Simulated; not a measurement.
## Single-point calculation of SnGe3Se4

The run: single-point calculation of SnGe3Se4 (I4/mmm, 8 atoms in the cell). Method and program: DFT, LDA, plane waves, PAW, no spin polarisation.

The structure was made by a generator, so it may or may not be a known phase.

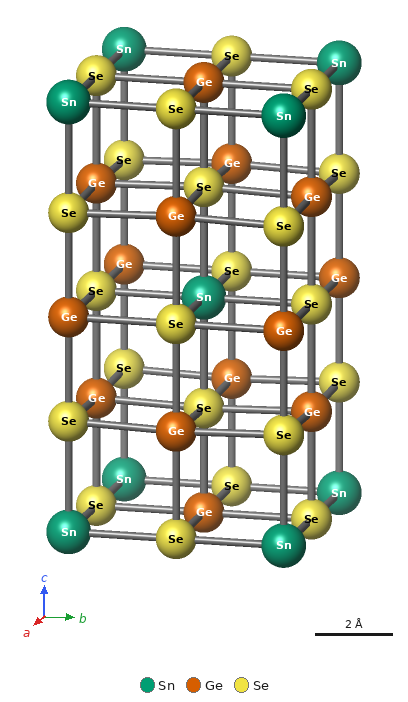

Fig. 1: The input geometry (ball-and-stick view of the cell 2 times as large as that of the calculation, set on its symmetry axes, seen slightly off an axis).

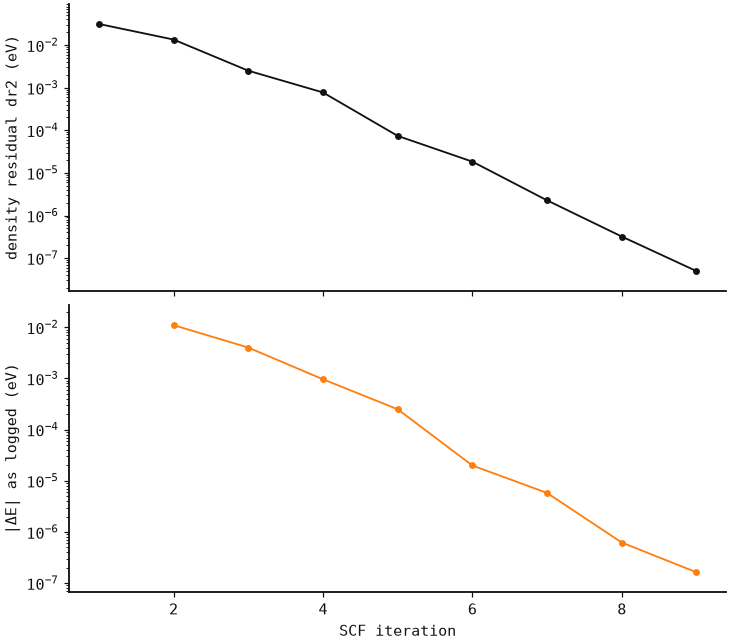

Fig. 2: Convergence of the self-consistent field: density residual dr2 and size of the energy change against the SCF iteration. The residual falls at every step.

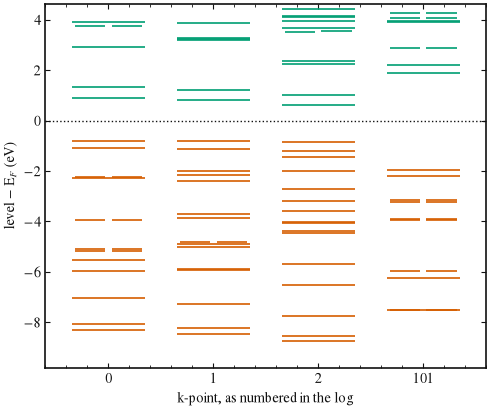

Fig. 3: Kohn–Sham levels near the Fermi level (dotted) at the few k-points that the log prints; levels within 0.02 eV of each other stand side by side. The system is metallic on the full mesh.

These pictures come from the run below.

## The input
```yaml
crystal:
  lattice:
    - [-2.8889160154, 2.8889160154, 5.7665835687]
    - [2.8889160154, -2.8889160154, 5.7665835687]
    - [2.8889160154, 2.8889160154, -5.7665835687]
  atoms:
    - { symbol: Sn, position: [0.0, 0.0, 0.0] }
    - { symbol: Ge, position: [0.75, 0.25, 0.5] }
    - { symbol: Ge, position: [0.5, 0.5, 0.0] }
    - { symbol: Ge, position: [0.25, 0.75, 0.5] }
    - { symbol: Se, position: [0.2573283164, 0.2573283164, 0.0] }
    - { symbol: Se, position: [0.0, 0.5, 0.5] }
    - { symbol: Se, position: [0.7426716836, 0.7426716836, 0.0] }
    - { symbol: Se, position: [0.5, 0.0, 0.5] }
basis:
  ecutwfc: "800 eV"
kpoints:
  mp_grid: { grid: [10, 10, 10] }
hamiltonian:
  xc: lda
scf:
  occupations: { method: gaussian, width: 0.1 }
output:
  forces: true
  eigenvalues: true
  stress: true
```

Run as:
```bash
dft run input.yaml --threads 1 --pin off --max-ram 2560MiB --backend cpu --events-out ev --progress --plain --runs-dir out
```

## What the program printed
```
Engine: dft, x86_64-unknown-linux-gnu
Pseudopotentials: kind: paw
Pseudopotential: Sn, paw, valence charge 14, recommended cutoff 420 eV (normal), Sn.paw
Pseudopotential: Ge, paw, valence charge 14, recommended cutoff 420 eV (normal), Ge.paw
Pseudopotential: Se, paw, valence charge 16, recommended cutoff 420 eV (normal), Se.paw
Functional definition: SPW92
  exchange = slater_x
  correlation = pw_c
Crystal: 8 atoms, lattice volume = 192.508 Å³
Basis set: ecut = 800 eV, 9863 PW (Γ)
Bands: 72, of which v1, the nominal top of the filled ones, is band 60 counted from 1 (59 counted from 0)
Symmetry: 16 space group operations
Space group: I4/mmm (ITA 139), of the structure as read, at distance tolerance 5.8e-5 Å
k-points: 102 of 1000
Non-local potential: Sn, projectors of the file, l = 0: 2, l = 1: 2, l = 2: 2, l = 3: 2
Non-local potential: Ge, projectors of the file, l = 0: 2, l = 1: 2, l = 2: 3, l = 3: 1
Non-local potential: Se, projectors of the file, l = 0: 2, l = 1: 2, l = 2: 3, l = 3: 1
PAW form: soft (Blöchl's): semilocal exchange-correlation on the pseudo side does not see the compensation charge
PAW frozen core: Sn, regenerated for the run's functional, and the local potential with it (the file was generated under x = pbe(κ = 0.804, μ = 0.2195149727645171), c = pbe(β = 0.06672455060314922))
PAW frozen core: Ge, regenerated for the run's functional, and the local potential with it (the file was generated under x = pbe(κ = 0.804, μ = 0.2195149727645171), c = pbe(β = 0.06672455060314922))
PAW frozen core: Se, regenerated for the run's functional, and the local potential with it (the file was generated under x = pbe(κ = 0.804, μ = 0.2195149727645171), c = pbe(β = 0.06672455060314922))
PAW one-centre angular grid: Sn, 590 points (default); XC on 64 Gauss nodes
PAW one-centre angular grid: Ge, 590 points (default); XC on 64 Gauss nodes
PAW one-centre angular grid: Se, 590 points (default); XC on 64 Gauss nodes
Initial density: superposition of atomic densities (neutral atoms: chi_scale 0, normalization atom), corrected by the library's trained network
Initial wavefunctions: pseudopotential atomic-orbital guess
Functional: x = slater, c = lda
SCF iter   1: F=—  HF=-40061.604555 eV  |F-HF|=—  |Δ(HF+E_count)|=         —  Δρ=4.93e-3  dr2=3.14e-2  ethr=1.77e-3  ⟨swp⟩=6.5  Hψ=26490  notcnv=0  defer=4
preconditioner: auto → Kerker (q_TF=auto, 2.522 Å⁻¹)  [metal: Δε(μ)=0.055 eV  Ē_g=8.899 eV  σ=0.100 eV  W_gap=0.28  n_scr=60 (ndim 8)  ℏωp=16.9 eV  f_vac=0.013  D(μ)=0.20/eV (n_scr^D=0)]
SCF iter   2: F=—  HF=-40061.593600 eV  |F-HF|=—  |Δ(HF+E_count)|=   1.10e-2  Δρ=2.73e-3  dr2=1.35e-2  ethr=2.62e-5  ⟨swp⟩=2.0  Hψ=10150  notcnv=0  defer=7
SCF iter   3: F=—  HF=-40061.589591 eV  |F-HF|=—  |Δ(HF+E_count)|=   4.01e-3  Δρ=7.24e-4  dr2=2.51e-3  ethr=1.12e-5  ⟨swp⟩=2.2  Hψ=10344  notcnv=0  defer=7
SCF iter   4: F=—  HF=-40061.588629 eV  |F-HF|=—  |Δ(HF+E_count)|=   9.62e-4  Δρ=3.40e-4  dr2=7.74e-4  ethr=2.09e-6  ⟨swp⟩=2.0  Hψ=10670  notcnv=0  defer=7
SCF iter   5: F=—  HF=-40061.588379 eV  |F-HF|=—  |Δ(HF+E_count)|=   2.50e-4  Δρ=1.00e-4  dr2=7.40e-5  ethr=6.45e-7  ⟨swp⟩=2.0  Hψ=9148  notcnv=0  defer=7
SCF iter   6: F=—  HF=-40061.588399 eV  |F-HF|=—  |Δ(HF+E_count)|=   1.99e-5  Δρ=6.37e-5  dr2=1.84e-5  ethr=6.16e-8  ⟨swp⟩=2.0  Hψ=12975  notcnv=0  defer=7
SCF iter   7: F=—  HF=-40061.588393 eV  |F-HF|=—  |Δ(HF+E_count)|=   5.79e-6  Δρ=2.01e-5  dr2=2.27e-6  ethr=1.54e-8  ⟨swp⟩=2.0  Hψ=12945  notcnv=0  defer=7
SCF iter   8: F=—  HF=-40061.588392 eV  |F-HF|=—  |Δ(HF+E_count)|=   6.21e-7  Δρ=1.06e-5  dr2=3.21e-7  ethr=1.89e-9  ⟨swp⟩=2.0  Hψ=12921  notcnv=0  defer=7
SCF iter   9: F=-40061.588392 eV  HF=-40061.588392 eV  |F-HF|=4.98e-8  |Δ(HF+E_count)|=   1.63e-7  Δρ=3.44e-6  dr2=4.96e-8  ethr=8.33e-11  ⟨swp⟩=9.6  Hψ=32041  notcnv=0
SCF 1 converged in 9 iterations: F = -40061.588392 eV  dr2 = 4.96e-8
  greatest PAW one-centre occupation: 1.000 electrons in one spin orbital (limit 2), on the Se atom at site 5 (counted from 0), in its partial waves of l = 2
SCF converged after 9 iterations
Free energy (F): -40061.588392 eV
Harris-Foulkes:  -40061.588392 eV  (|F-HF|=4.98e-8)
Internal energy: -40061.587220 eV  (E = F + TS)
E sigma→0 (E₀):  -40061.587806 eV
Entropy (-TS):   -0.001172 eV (-0.147 meV/atom)
Fermi energy:    8.837427 eV
--- Per-component energies (eV) ---
  E_band       = -2079.468712
  E_kinetic    = 986.979493
  E_local      = -17242.092410  (includes V_loc(G=0)·N_el)
  E_nonlocal   = -1136.339911
  E_hartree    = 8205.785619
  E_xc         = -1017.499661
  E_vxc        = -685.029117  (∫ρ·V_xc dr)
  E_paw        = -17105.671731  (= ΣΔE_a)
  E_vpaw       = -414.550498  (= ΣTr[D̂ρ^β])
  E_aug_tail   = 0.000059  (compensation charges beyond the density's cutoff)
  E_ewald      = -12767.768004
  E_core_change = 15.019326  (= ΣΔE_core)
  E_smearing   = -0.001172  (= −TS)
  E_closure    = 0.000000  (closes the sum)
  Σ components = -40061.588392   (vs F -40061.588392, Δ=0.00e0)
--- Forces (eV/Å), atoms counted from 1 ---
  atom   1  Sn     0.00000000    -0.00000000     0.00000000
  atom   2  Ge     0.00000000    -0.00000000     0.00000000
  atom   3  Ge     0.00000000     0.00000000     0.00000000
  atom   4  Ge     0.00000000    -0.00000000     0.00000000
  atom   5  Se     0.00000000     0.00000000     0.00242610
  atom   6  Se     0.00000000     0.00000000    -0.00000000
  atom   7  Se    -0.00000000     0.00000000    -0.00242610
  atom   8  Se     0.00000000     0.00000000    -0.00000000
  max |Σ_I F_I| component: 2.17e-18 eV/Å
--- Stress (GPa, compression-positive) ---
       -4.513010       0.000000       0.000000
        0.000000      -4.513010       0.000000
        0.000000       0.000000      -4.548528
  P = ⅓ Tr σ = -4.5248 GPa (-45.248 kbar)
--- Band table (eV; the first three rows and the last of 102) ---
  k-point 0: bands = ["-39.2645", "-39.2644", "-39.2636", "-39.2635", "-39.2630", "-39.2627", "-39.2618", "-39.2618", "-39.2618", "-39.2618", "-39.2590", "-39.2589", "-39.2564", "-39.2564", "-39.2553", "-39.2552", "-39.2545", "-39.2542", "-39.2542", "-39.2542", "-16.5158", "-16.5152", "-16.5116", "-16.5105", "-16.5104", "-16.5086", "-16.5086", "-16.5077", "-16.5077", "-16.5048", "-16.4085", "-16.4034", "-16.3984", "-16.3937", "-16.3937", "-12.6799", "-12.6789", "-12.6502", "-12.6502", "-12.6432", "-5.6561", "-4.1214", "-4.0628", "-4.0550", "0.5143", "0.7587", "1.7969", "2.8561", "3.3096", "3.6463", "3.6463", "3.7533", "3.7533", "4.9035", "4.9035", "6.5525", "6.6075", "6.6075", "7.7328", "8.0378", "9.7156", "10.1481", "11.7457", "12.5708", "12.5708", "12.7485", "13.7887", "13.7887", "13.9120", "13.9120", "14.1482", "14.1482"]
  k-point 1: bands = ["-39.2645", "-39.2644", "-39.2636", "-39.2635", "-39.2630", "-39.2627", "-39.2618", "-39.2618", "-39.2618", "-39.2618", "-39.2590", "-39.2589", "-39.2564", "-39.2564", "-39.2553", "-39.2552", "-39.2545", "-39.2543", "-39.2542", "-39.2542", "-16.5155", "-16.5151", "-16.5118", "-16.5106", "-16.5102", "-16.5086", "-16.5085", "-16.5078", "-16.5077", "-16.5050", "-16.4085", "-16.4034", "-16.3984", "-16.3937", "-16.3937", "-12.6792", "-12.6786", "-12.6502", "-12.6502", "-12.6433", "-5.5981", "-4.1102", "-4.0965", "-4.0957", "0.3816", "0.6069", "1.5614", "2.9259", "2.9673", "3.8360", "3.9363", "4.0193", "4.0381", "4.9875", "5.1320", "6.4432", "6.6694", "6.8460", "7.7062", "8.0177", "9.6442", "10.0624", "12.0136", "12.0900", "12.1124", "12.7107", "13.4742", "13.4976", "13.6125", "13.6387", "13.8993", "14.0869"]
  k-point 2: bands = ["-39.2645", "-39.2644", "-39.2636", "-39.2635", "-39.2629", "-39.2627", "-39.2618", "-39.2618", "-39.2618", "-39.2618", "-39.2589", "-39.2589", "-39.2564", "-39.2564", "-39.2553", "-39.2553", "-39.2545", "-39.2543", "-39.2542", "-39.2542", "-16.5147", "-16.5147", "-16.5122", "-16.5111", "-16.5094", "-16.5087", "-16.5083", "-16.5081", "-16.5077", "-16.5057", "-16.4083", "-16.4034", "-16.3984", "-16.3937", "-16.3937", "-12.6780", "-12.6773", "-12.6503", "-12.6503", "-12.6435", "-5.4292", "-4.1980", "-4.1815", "-4.0939", "0.0971", "0.2885", "1.0719", "2.3130", "3.1350", "4.3795", "4.4611", "4.7677", "4.8036", "5.2354", "5.6545", "6.1274", "6.8346", "7.3816", "7.6487", "8.0019", "9.4704", "9.8526", "11.0773", "11.1807", "12.3562", "12.3713", "12.5203", "12.7791", "12.9267", "12.9981", "13.2629", "13.8337"]
  k-point 101: bands = ["-39.2645", "-39.2644", "-39.2636", "-39.2635", "-39.2630", "-39.2627", "-39.2618", "-39.2618", "-39.2618", "-39.2618", "-39.2590", "-39.2589", "-39.2564", "-39.2564", "-39.2553", "-39.2552", "-39.2545", "-39.2542", "-39.2542", "-39.2542", "-16.5158", "-16.5148", "-16.5121", "-16.5105", "-16.5104", "-16.5086", "-16.5086", "-16.5077", "-16.5077", "-16.5048", "-16.4085", "-16.4034", "-16.3984", "-16.3936", "-16.3936", "-12.6799", "-12.6789", "-12.6501", "-12.6501", "-12.6432", "-5.0061", "-4.9661", "-4.1395", "-4.1276", "1.3139", "1.3162", "1.3415", "2.5757", "2.8566", "2.8566", "4.8795", "4.8942", "4.9256", "4.9256", "5.6141", "5.6141", "5.6687", "5.6687", "6.6235", "6.8726", "10.7043", "11.0275", "11.7119", "11.7119", "12.7453", "12.7665", "12.9175", "12.9175", "13.1145", "13.1145", "13.7818", "14.1636"]
```

## Key numbers

- outcome: converged
- space group (tolerance 0.01 Å): I4/mmm (139)
- electrons treated: 120
- free energy: −40061.5884 eV
- Fermi energy: 8.837 eV
- gap on the k-point mesh: none (metallic)
- pressure: −4.52 GPa
- largest force (length of the vector): 0.002 eV/Å
- hardware: 1 thread of Intel Xeon (Granite Rapids), 128 GiB of memory available, shared host
- wall time: 1.9 min
- peak memory: 2.3 GiB

## Notes

Settings chosen away from the usual ones: hamiltonian.xc set to lda (from pbe); basis.ecutwfc set to 800 eV (from 420).
